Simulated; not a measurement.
# Run report: SnH₅SClO₃, molecular dynamics (part 1 of 3)

- system: SnH₅SClO₃
- method: RKS PBE/def2-SVP

It belongs to a series of runs on one base structure; here: dynamics from the highest image of the converged band. Figures and captions count atoms from 1; the log counts them from 0 in places.

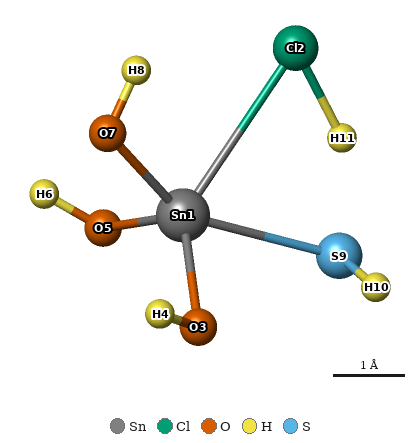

Figure 1. The starting structure (ball-and-stick view, seen at a tilt; atoms are numbered from 1 in the order of the input). Sticks mark near contacts. Bond lengths as drawn: Cl–H 1.53 Å, Cl–Sn 2.86 Å, H–O 0.98 Å, H–S 1.37 Å, O–Sn 2.00 to 2.01 Å and S–Sn 2.57 Å.

### Input file
```yaml
crystal:
  periodic: [false, false, false]
  atoms:
    - { symbol: Sn, position_ang: [0.240769, 0.355001, -0.032181] }
    - { symbol: Cl, position_ang: [-0.466738, 0.019265, 2.720726] }
    - { symbol: O, position_ang: [1.966438, -0.058508, -0.971654] }
    - { symbol: H, position_ang: [1.87433, -0.968043, -1.325053] }
    - { symbol: O, position_ang: [-1.058405, 1.608093, -0.890238] }
    - { symbol: H, position_ang: [-1.79676, 1.06128, -1.230279] }
    - { symbol: O, position_ang: [-0.600335, -1.465659, -0.191768] }
    - { symbol: H, position_ang: [-0.947848, -1.709331, 0.690174] }
    - { symbol: S, position_ang: [1.41784, 2.152282, 1.371416] }
    - { symbol: H, position_ang: [2.55676, 1.399575, 1.393108] }
    - { symbol: H, position_ang: [0.526648, 1.144844, 2.442551] }
basis:
  gaussian: { orbitals: def2-SVP }
hamiltonian:
  xc: pbe
md:
  timestep: 0.5
  n_steps: 200
  ensemble: nve
  temperature: 100.0
  initial_velocities: maxwell_boltzmann
  seed: 11369
```

Run on 4 threads of Arm Neoverse V2, 24 GiB of memory available, shared host.

Run as:
```bash
dft run input.yaml --threads 4 --pin off --max-ram 5120MiB --backend cpu --events-out ev --progress --plain --runs-dir out
```

### What the program printed
```
Engine: dft, aarch64-unknown-linux-gnu
Functional definition: PBE
  parameter kappa = 0.804
  parameter beta = 0.06672455060314922
  exchange = pbe_x(kappa = kappa, mu = beta*pi^2/3)
  correlation = pbe_c(beta = beta)
1410 factors; their error is unknown
mean field evaluation 1: about -35367.9099 eV, gradient 9.6e1 eV
mean field evaluation 2: about -35098.1297 eV, gradient 2.9e2 eV
mean field evaluation 4: about -35383.2008 eV, gradient 2.6e1 eV
mean field evaluation 8: about -35385.1769 eV, gradient 2.0e0 eV
mean field evaluation 16: about -35385.1378 eV, gradient 2.5e-3 eV
mean field -35385.13781123 eV, -1300.3798296547 hartree, gradient 2.8e-5 eV, S^2 0.000000; 0 other end points of the search recorded, 0 dependent functions left out
the calculation of the forces begins
reference -35385.13785112 eV, -1300.3798311209 hartree; 42, 42 occupied and 87, 87 virtual orbitals, 1410 factors
md step     0: t =     0.00 fs  T =   100.0 K  F+E_penalty+E_count = -35385.13781123 eV  E_kin = 0.116334 eV  conserved = -35385.02147723 eV  (32 SCF iters)
these checks for a lower state are left out or cut short: starts, cluster_reference, orbital_swaps, neighbouring_geometries, increment
1410 factors; their error is unknown
mean field -35385.13453769 eV, -1300.3797093544 hartree, gradient 6.0e-6 eV, S^2 0.000000; 0 other end points of the search recorded, 0 dependent functions left out
the calculation of the forces begins
reference -35385.13457761 eV, -1300.3797108216 hartree; 42, 42 occupied and 87, 87 virtual orbitals, 1410 factors
md step     1: t =     0.50 fs  T =    97.3 K  F+E_penalty+E_count = -35385.13453769 eV  E_kin = 0.113163 eV  conserved = -35385.02137482 eV  (32 SCF iters)
[... from here on the SCF iterations and repeated set-up lines of each step are left out, up to the last step ...]
md step     2: t =     1.00 fs  T =    90.2 K  F+E_penalty+E_count = -35385.12608844 eV  E_kin = 0.104930 eV  conserved = -35385.02115894 eV  (33 SCF iters)
md step     3: t =     1.50 fs  T =    81.5 K  F+E_penalty+E_count = -35385.11577338 eV  E_kin = 0.094850 eV  conserved = -35385.02092304 eV  (32 SCF iters)
md step     4: t =     2.00 fs  T =    74.4 K  F+E_penalty+E_count = -35385.10726174 eV  E_kin = 0.086509 eV  conserved = -35385.02075312 eV  (31 SCF iters)
md step     5: t =     2.50 fs  T =    70.9 K  F+E_penalty+E_count = -35385.10321972 eV  E_kin = 0.082517 eV  conserved = -35385.02070280 eV  (31 SCF iters)
md step     6: t =     3.00 fs  T =    71.9 K  F+E_penalty+E_count = -35385.10444303 eV  E_kin = 0.083659 eV  conserved = -35385.02078427 eV  (32 SCF iters)
md step     7: t =     3.50 fs  T =    76.2 K  F+E_penalty+E_count = -35385.10965737 eV  E_kin = 0.088690 eV  conserved = -35385.02096733 eV  (31 SCF iters)
md step     8: t =     4.00 fs  T =    81.5 K  F+E_penalty+E_count = -35385.11600982 eV  E_kin = 0.094825 eV  conserved = -35385.02118470 eV  (30 SCF iters)
md step     9: t =     4.50 fs  T =    84.9 K  F+E_penalty+E_count = -35385.12014988 eV  E_kin = 0.098803 eV  conserved = -35385.02134724 eV  (31 SCF iters)
md step    10: t =     5.00 fs  T =    84.5 K  F+E_penalty+E_count = -35385.11962830 eV  E_kin = 0.098253 eV  conserved = -35385.02137563 eV  (31 SCF iters)
md step    11: t =     5.50 fs  T =    79.8 K  F+E_penalty+E_count = -35385.11410592 eV  E_kin = 0.092862 eV  conserved = -35385.02124343 eV  (31 SCF iters)
md step    12: t =     6.00 fs  T =    72.8 K  F+E_penalty+E_count = -35385.10570970 eV  E_kin = 0.084700 eV  conserved = -35385.02100974 eV  (31 SCF iters)
md step    13: t =     6.50 fs  T =    66.4 K  F+E_penalty+E_count = -35385.09807901 eV  E_kin = 0.077275 eV  conserved = -35385.02080422 eV  (32 SCF iters)
md step    14: t =     7.00 fs  T =    63.3 K  F+E_penalty+E_count = -35385.09437845 eV  E_kin = 0.073627 eV  conserved = -35385.02075140 eV  (32 SCF iters)
md step    15: t =     7.50 fs  T =    64.1 K  F+E_penalty+E_count = -35385.09542669 eV  E_kin = 0.074545 eV  conserved = -35385.02088163 eV  (32 SCF iters)
md step    16: t =     8.00 fs  T =    67.2 K  F+E_penalty+E_count = -35385.09924269 eV  E_kin = 0.078135 eV  conserved = -35385.02110776 eV  (32 SCF iters)
md step    17: t =     8.50 fs  T =    69.7 K  F+E_penalty+E_count = -35385.10234524 eV  E_kin = 0.081054 eV  conserved = -35385.02129104 eV  (32 SCF iters)
md step    18: t =     9.00 fs  T =    69.2 K  F+E_penalty+E_count = -35385.10185223 eV  E_kin = 0.080518 eV  conserved = -35385.02133444 eV  (32 SCF iters)
md step    19: t =     9.50 fs  T =    65.1 K  F+E_penalty+E_count = -35385.09699692 eV  E_kin = 0.075769 eV  conserved = -35385.02122800 eV  (32 SCF iters)
md step    20: t =    10.00 fs  T =    58.7 K  F+E_penalty+E_count = -35385.08932741 eV  E_kin = 0.068292 eV  conserved = -35385.02103575 eV  (33 SCF iters)
md step    21: t =    10.50 fs  T =    52.4 K  F+E_penalty+E_count = -35385.08176912 eV  E_kin = 0.060922 eV  conserved = -35385.02084722 eV  (31 SCF iters)
md step    22: t =    11.00 fs  T =    48.6 K  F+E_penalty+E_count = -35385.07723747 eV  E_kin = 0.056500 eV  conserved = -35385.02073789 eV  (32 SCF iters)
md step    23: t =    11.50 fs  T =    48.7 K  F+E_penalty+E_count = -35385.07743700 eV  E_kin = 0.056689 eV  conserved = -35385.02074758 eV  (32 SCF iters)
md step    24: t =    12.00 fs  T =    52.7 K  F+E_penalty+E_count = -35385.08221388 eV  E_kin = 0.061340 eV  conserved = -35385.02087418 eV  (32 SCF iters)
md step    25: t =    12.50 fs  T =    58.9 K  F+E_penalty+E_count = -35385.08957806 eV  E_kin = 0.068501 eV  conserved = -35385.02107719 eV  (32 SCF iters)
md step    26: t =    13.00 fs  T =    64.5 K  F+E_penalty+E_count = -35385.09635534 eV  E_kin = 0.075070 eV  conserved = -35385.02128556 eV  (33 SCF iters)
md step    27: t =    13.50 fs  T =    67.0 K  F+E_penalty+E_count = -35385.09932867 eV  E_kin = 0.077915 eV  conserved = -35385.02141335 eV  (33 SCF iters)
md step    28: t =    14.00 fs  T =    64.6 K  F+E_penalty+E_count = -35385.09658841 eV  E_kin = 0.075198 eV  conserved = -35385.02139029 eV  (32 SCF iters)
md step    29: t =    14.50 fs  T =    57.9 K  F+E_penalty+E_count = -35385.08860051 eV  E_kin = 0.067398 eV  conserved = -35385.02120208 eV  (32 SCF iters)
md step    30: t =    15.00 fs  T =    49.4 K  F+E_penalty+E_count = -35385.07836978 eV  E_kin = 0.057449 eV  conserved = -35385.02092053 eV  (33 SCF iters)
md step    31: t =    15.50 fs  T =    42.6 K  F+E_penalty+E_count = -35385.07028536 eV  E_kin = 0.049600 eV  conserved = -35385.02068573 eV  (32 SCF iters)
md step    32: t =    16.00 fs  T =    40.7 K  F+E_penalty+E_count = -35385.06796602 eV  E_kin = 0.047337 eV  conserved = -35385.02062921 eV  (32 SCF iters)
md step    33: t =    16.50 fs  T =    44.3 K  F+E_penalty+E_count = -35385.07227952 eV  E_kin = 0.051496 eV  conserved = -35385.02078348 eV  (32 SCF iters)
md step    34: t =    17.00 fs  T =    51.4 K  F+E_penalty+E_count = -35385.08085665 eV  E_kin = 0.059799 eV  conserved = -35385.02105804 eV  (32 SCF iters)
md step    35: t =    17.50 fs  T =    58.6 K  F+E_penalty+E_count = -35385.08944833 eV  E_kin = 0.068144 eV  conserved = -35385.02130459 eV  (32 SCF iters)
md step    36: t =    18.00 fs  T =    62.5 K  F+E_penalty+E_count = -35385.09417648 eV  E_kin = 0.072765 eV  conserved = -35385.02141170 eV  (32 SCF iters)
md step    37: t =    18.50 fs  T =    61.8 K  F+E_penalty+E_count = -35385.09327358 eV  E_kin = 0.071919 eV  conserved = -35385.02135480 eV  (32 SCF iters)
md step    38: t =    19.00 fs  T =    57.0 K  F+E_penalty+E_count = -35385.08752177 eV  E_kin = 0.066337 eV  conserved = -35385.02118479 eV  (32 SCF iters)
md step    39: t =    19.50 fs  T =    50.3 K  F+E_penalty+E_count = -35385.07951453 eV  E_kin = 0.058530 eV  conserved = -35385.02098461 eV  (32 SCF iters)
md step    40: t =    20.00 fs  T =    44.3 K  F+E_penalty+E_count = -35385.07236732 eV  E_kin = 0.051535 eV  conserved = -35385.02083220 eV  (32 SCF iters)
md step    41: t =    20.50 fs  T =    41.0 K  F+E_penalty+E_count = -35385.06848129 eV  E_kin = 0.047704 eV  conserved = -35385.02077709 eV  (32 SCF iters)
md step    42: t =    21.00 fs  T =    41.2 K  F+E_penalty+E_count = -35385.06873651 eV  E_kin = 0.047903 eV  conserved = -35385.02083311 eV  (33 SCF iters)
md step    43: t =    21.50 fs  T =    44.1 K  F+E_penalty+E_count = -35385.07226249 eV  E_kin = 0.051284 eV  conserved = -35385.02097817 eV  (32 SCF iters)
md step    44: t =    22.00 fs  T =    47.8 K  F+E_penalty+E_count = -35385.07680459 eV  E_kin = 0.055648 eV  conserved = -35385.02115657 eV  (32 SCF iters)
md step    45: t =    22.50 fs  T =    50.1 K  F+E_penalty+E_count = -35385.07961992 eV  E_kin = 0.058328 eV  conserved = -35385.02129161 eV  (32 SCF iters)
md step    46: t =    23.00 fs  T =    49.3 K  F+E_penalty+E_count = -35385.07868883 eV  E_kin = 0.057378 eV  conserved = -35385.02131124 eV  (32 SCF iters)
md step    47: t =    23.50 fs  T =    45.2 K  F+E_penalty+E_count = -35385.07381252 eV  E_kin = 0.052625 eV  conserved = -35385.02118798 eV  (32 SCF iters)
md step    48: t =    24.00 fs  T =    39.6 K  F+E_penalty+E_count = -35385.06698364 eV  E_kin = 0.046011 eV  conserved = -35385.02097227 eV  (32 SCF iters)
md step    49: t =    24.50 fs  T =    35.1 K  F+E_penalty+E_count = -35385.06155957 eV  E_kin = 0.040775 eV  conserved = -35385.02078409 eV  (32 SCF iters)
md step    50: t =    25.00 fs  T =    34.1 K  F+E_penalty+E_count = -35385.06042275 eV  E_kin = 0.039679 eV  conserved = -35385.02074360 eV  (32 SCF iters)
md step    51: t =    25.50 fs  T =    37.2 K  F+E_penalty+E_count = -35385.06417413 eV  E_kin = 0.043289 eV  conserved = -35385.02088469 eV  (33 SCF iters)
md step    52: t =    26.00 fs  T =    42.6 K  F+E_penalty+E_count = -35385.07063129 eV  E_kin = 0.049505 eV  conserved = -35385.02112606 eV  (32 SCF iters)
md step    53: t =    26.50 fs  T =    47.0 K  F+E_penalty+E_count = -35385.07605061 eV  E_kin = 0.054722 eV  conserved = -35385.02132897 eV  (32 SCF iters)
md step    54: t =    27.00 fs  T =    48.0 K  F+E_penalty+E_count = -35385.07723007 eV  E_kin = 0.055841 eV  conserved = -35385.02138870 eV  (32 SCF iters)
md step    55: t =    27.50 fs  T =    44.6 K  F+E_penalty+E_count = -35385.07313807 eV  E_kin = 0.051852 eV  conserved = -35385.02128622 eV  (32 SCF iters)
md step    56: t =    28.00 fs  T =    38.0 K  F+E_penalty+E_count = -35385.06526126 eV  E_kin = 0.044183 eV  conserved = -35385.02107849 eV  (32 SCF iters)
md step    57: t =    28.50 fs  T =    30.9 K  F+E_penalty+E_count = -35385.05676589 eV  E_kin = 0.035910 eV  conserved = -35385.02085623 eV  (32 SCF iters)
md step    58: t =    29.00 fs  T =    26.1 K  F+E_penalty+E_count = -35385.05109337 eV  E_kin = 0.030390 eV  conserved = -35385.02070340 eV  (26 SCF iters)
md step    59: t =    29.50 fs  T =    25.8 K  F+E_penalty+E_count = -35385.05062997 eV  E_kin = 0.029958 eV  conserved = -35385.02067235 eV  (25 SCF iters)
md step    60: t =    30.00 fs  T =    30.2 K  F+E_penalty+E_count = -35385.05586211 eV  E_kin = 0.035088 eV  conserved = -35385.02077418 eV  (26 SCF iters)
md step    61: t =    30.50 fs  T =    38.0 K  F+E_penalty+E_count = -35385.06519319 eV  E_kin = 0.044215 eV  conserved = -35385.02097780 eV  (32 SCF iters)
md step    62: t =    31.00 fs  T =    46.6 K  F+E_penalty+E_count = -35385.07544357 eV  E_kin = 0.054228 eV  conserved = -35385.02121598 eV  (34 SCF iters)
md step    63: t =    31.50 fs  T =    52.9 K  F+E_penalty+E_count = -35385.08293532 eV  E_kin = 0.061537 eV  conserved = -35385.02139824 eV  (31 SCF iters)
md step    64: t =    32.00 fs  T =    54.6 K  F+E_penalty+E_count = -35385.08491663 eV  E_kin = 0.063476 eV  conserved = -35385.02144056 eV  (32 SCF iters)
md step    65: t =    32.50 fs  T =    51.2 K  F+E_penalty+E_count = -35385.08085004 eV  E_kin = 0.059543 eV  conserved = -35385.02130704 eV  (32 SCF iters)
md step    66: t =    33.00 fs  T =    44.6 K  F+E_penalty+E_count = -35385.07291250 eV  E_kin = 0.051866 eV  conserved = -35385.02104685 eV  (32 SCF iters)
md step    67: t =    33.50 fs  T =    38.2 K  F+E_penalty+E_count = -35385.06518294 eV  E_kin = 0.044394 eV  conserved = -35385.02078892 eV  (33 SCF iters)
md step    68: t =    34.00 fs  T =    35.2 K  F+E_penalty+E_count = -35385.06165130 eV  E_kin = 0.040977 eV  conserved = -35385.02067432 eV  (32 SCF iters)
md step    69: t =    34.50 fs  T =    37.2 K  F+E_penalty+E_count = -35385.06408918 eV  E_kin = 0.043326 eV  conserved = -35385.02076276 eV  (32 SCF iters)
md step    70: t =    35.00 fs  T =    43.1 K  F+E_penalty+E_count = -35385.07115544 eV  E_kin = 0.050164 eV  conserved = -35385.02099122 eV  (32 SCF iters)
md step    71: t =    35.50 fs  T =    49.9 K  F+E_penalty+E_count = -35385.07932973 eV  E_kin = 0.058105 eV  conserved = -35385.02122474 eV  (32 SCF iters)
md step    72: t =    36.00 fs  T =    54.7 K  F+E_penalty+E_count = -35385.08495499 eV  E_kin = 0.063608 eV  conserved = -35385.02134695 eV  (32 SCF iters)
md step    73: t =    36.50 fs  T =    55.6 K  F+E_penalty+E_count = -35385.08604095 eV  E_kin = 0.064723 eV  conserved = -35385.02131843 eV  (32 SCF iters)
md step    74: t =    37.00 fs  T =    53.1 K  F+E_penalty+E_count = -35385.08292178 eV  E_kin = 0.061745 eV  conserved = -35385.02117635 eV  (32 SCF iters)
md step    75: t =    37.50 fs  T =    48.8 K  F+E_penalty+E_count = -35385.07773438 eV  E_kin = 0.056739 eV  conserved = -35385.02099587 eV  (32 SCF iters)
md step    76: t =    38.00 fs  T =    45.0 K  F+E_penalty+E_count = -35385.07325668 eV  E_kin = 0.052403 eV  conserved = -35385.02085378 eV  (32 SCF iters)
md step    77: t =    38.50 fs  T =    43.8 K  F+E_penalty+E_count = -35385.07169852 eV  E_kin = 0.050896 eV  conserved = -35385.02080217 eV  (30 SCF iters)
md step    78: t =    39.00 fs  T =    45.6 K  F+E_penalty+E_count = -35385.07385910 eV  E_kin = 0.053000 eV  conserved = -35385.02085876 eV  (32 SCF iters)
md step    79: t =    39.50 fs  T =    49.7 K  F+E_penalty+E_count = -35385.07884174 eV  E_kin = 0.057838 eV  conserved = -35385.02100358 eV  (32 SCF iters)
md step    80: t =    40.00 fs  T =    54.3 K  F+E_penalty+E_count = -35385.08438231 eV  E_kin = 0.063201 eV  conserved = -35385.02118178 eV  (32 SCF iters)
md step    81: t =    40.50 fs  T =    57.1 K  F+E_penalty+E_count = -35385.08773478 eV  E_kin = 0.066420 eV  conserved = -35385.02131463 eV  (32 SCF iters)
md step    82: t =    41.00 fs  T =    56.4 K  F+E_penalty+E_count = -35385.08691013 eV  E_kin = 0.065583 eV  conserved = -35385.02132691 eV  (32 SCF iters)
md step    83: t =    41.50 fs  T =    52.1 K  F+E_penalty+E_count = -35385.08183002 eV  E_kin = 0.060643 eV  conserved = -35385.02118656 eV  (32 SCF iters)
md step    84: t =    42.00 fs  T =    46.3 K  F+E_penalty+E_count = -35385.07476708 eV  E_kin = 0.053825 eV  conserved = -35385.02094224 eV  (32 SCF iters)
md step    85: t =    42.50 fs  T =    42.0 K  F+E_penalty+E_count = -35385.06954243 eV  E_kin = 0.048824 eV  conserved = -35385.02071870 eV  (32 SCF iters)
md step    86: t =    43.00 fs  T =    42.1 K  F+E_penalty+E_count = -35385.06959572 eV  E_kin = 0.048944 eV  conserved = -35385.02065135 eV  (33 SCF iters)
md step    87: t =    43.50 fs  T =    47.4 K  F+E_penalty+E_count = -35385.07594730 eV  E_kin = 0.055156 eV  conserved = -35385.02079160 eV  (32 SCF iters)
md step    88: t =    44.00 fs  T =    56.2 K  F+E_penalty+E_count = -35385.08643486 eV  E_kin = 0.065369 eV  conserved = -35385.02106572 eV  (32 SCF iters)
md step    89: t =    44.50 fs  T =    64.9 K  F+E_penalty+E_count = -35385.09682332 eV  E_kin = 0.075498 eV  conserved = -35385.02132562 eV  (32 SCF iters)
```

Run time: the PBE/def2-SVP dynamics run behind this (11 atoms in its input) needed 5 min of wall time on 4 threads of Arm Neoverse V2. The machine was shared, and the program was a development build.
